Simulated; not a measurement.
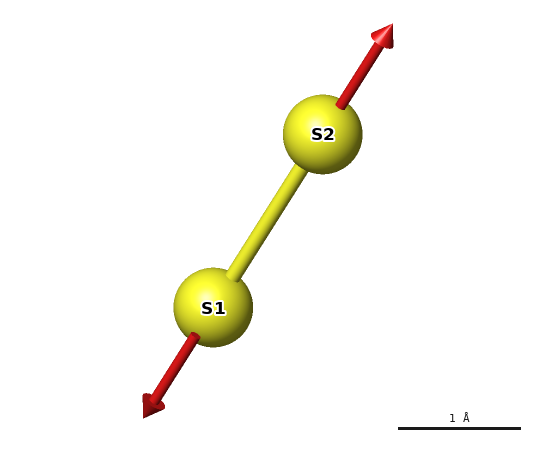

Arrows show the forces on the atoms, 0.3 Å of arrow for 1 eV/Å; forces under a tenth of the largest aren't drawn. The species is neutral and a spin triplet. Level of theory: RO-MP2 (10 frozen)/def2-SVP.

> Along which bond is the force strongest?

S1–S2, now 1.840 Å: the forces push its atoms apart, so a first step downhill lengthens it.

List the force components in the frame of the picture (x right, y up, z towards the viewer), in eV/Å.

```json
{"atom": "S1", "Fx": "−1.45", "Fy": "−2.29", "Fz": "−1.19"}
{"atom": "S2", "Fx": "1.45", "Fy": "2.29", "Fz": "1.19"}
```
